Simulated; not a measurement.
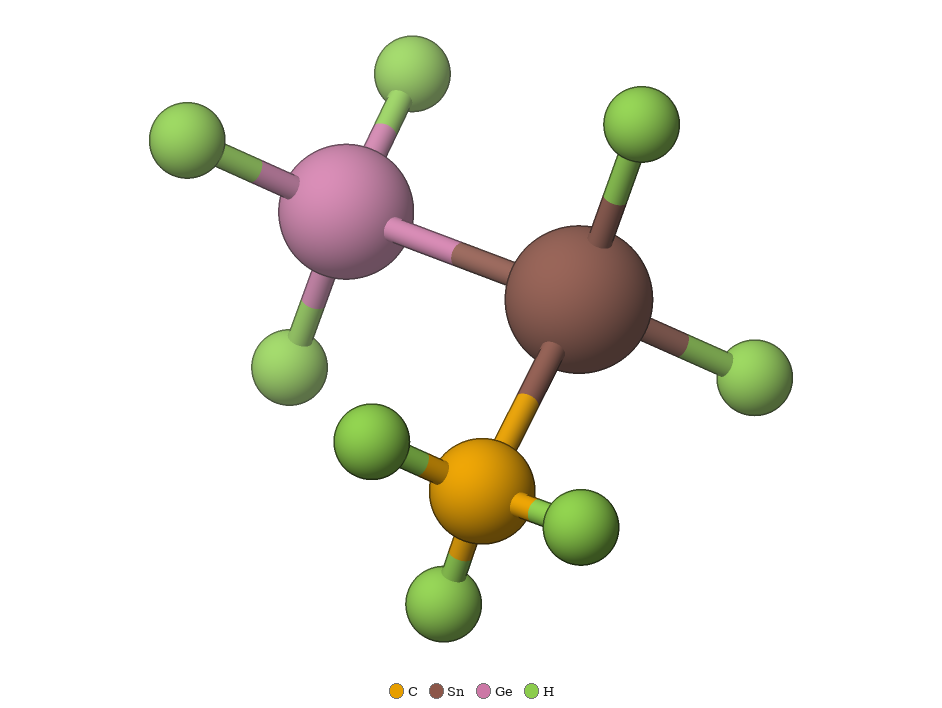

The picture shows the input geometry.

The calculation was set up as follows.

```yaml
crystal:
  periodic: [false, false, false]
  atoms:
    - {symbol: C, position_ang: [-1.356841, 1.340662, -0.388198]}
    - {symbol: Sn, position_ang: [-0.284713, -0.473703, -0.783752]}
    - {symbol: Ge, position_ang: [1.530798, -0.873299, 1.031793]}
    - {symbol: H, position_ang: [-2.112550, 1.498943, -1.157694]}
    - {symbol: H, position_ang: [-1.845907, 1.277862, 0.583771]}
    - {symbol: H, position_ang: [-0.668131, 2.185363, -0.386233]}
    - {symbol: H, position_ang: [-1.382637, -1.787532, -0.806883]}
    - {symbol: H, position_ang: [0.450046, -0.373123, -2.327186]}
    - {symbol: H, position_ang: [0.887774, -0.972479, 2.426768]}
    - {symbol: H, position_ang: [2.311977, -2.172461, 0.771635]}
    - {symbol: H, position_ang: [2.535384, 0.292668, 1.056577]}
basis:
  gaussian: {orbitals: def2-SVP}
hamiltonian: {xc: {name: BLYP}, dispersion: d3bj}
md: {timestep: 1 fs, n_steps: 20, ensemble: nvt_nose_hoover, temperature: 500, initial_velocities: maxwell_boltzmann, seed: 759}
```

It was started with:

```sh
dft run in.yaml --threads 4 --pin off --events-out ev --progress --plain --max-ram 10444MiB
```

Output (its end):

```
mean field -63507.02075358 eV, -2333.8399660894 hartree, gradient 1.8e-5 eV, S^2 0.000000; 1 other end points of the search recorded, 0 dependent functions left out
the calculation of the forces begins
reference -63507.02115867 eV, -2333.8399809763 hartree; 34, 34 occupied and 78, 78 virtual orbitals, 1264 factors
md step    20: t =    20.00 fs  T =   251.2 K  F+E_penalty+E_count = -63507.48139222 eV  E_kin = 0.292208 eV  conserved = -63507.19284568 eV  (27 SCF iters, 3 dispersion substeps)
Total energy: -63507.48179731 eV, -2333.8569091340 hartree
Atom 0 at    -1.467100     1.397237    -0.415916 Å, force    -1.073171    -0.450119     0.529431 eV/Å
Atom 1 at    -0.288999    -0.465610    -0.804482 Å, force    -0.759798     0.519807     1.161750 eV/Å
Atom 2 at     1.575878    -0.897216     1.065703 Å, force    -0.443470     0.653145     0.530521 eV/Å
Atom 3 at    -2.194364     1.473254    -1.232937 Å, force    -0.020352    -0.108418    -0.756943 eV/Å
Atom 4 at    -2.195628     1.370971     0.454202 Å, force     1.072330    -0.072575    -0.094645 eV/Å
Atom 5 at    -0.887021     2.321526    -0.443987 Å, force     0.365455     0.337201     0.268081 eV/Å
Atom 6 at    -1.433825    -1.715693    -0.400130 Å, force     0.021092    -0.132412    -0.091109 eV/Å
Atom 7 at    -0.185469    -0.380810    -2.481000 Å, force     0.451747    -0.150173    -0.726721 eV/Å
Atom 8 at     0.707700    -0.914025     2.425987 Å, force     0.410912     0.058485    -0.627092 eV/Å
Atom 9 at     2.208205    -2.276881     0.937126 Å, force     0.240862    -0.488640    -0.101017 eV/Å
Atom 10 at     2.726741     0.166922     1.229807 Å, force    -0.265607    -0.166301    -0.092255 eV/Å
Dipole moment:     0.078568     0.073221    -0.065184 e Å
```

The calculation finished and met its thresholds.

Run time: the calculation behind this (11 atoms in its input) took 9.5 s of wall time on 4 threads of AMD EPYC 9R45. The host was shared, so the time is rough. The program was a development build.
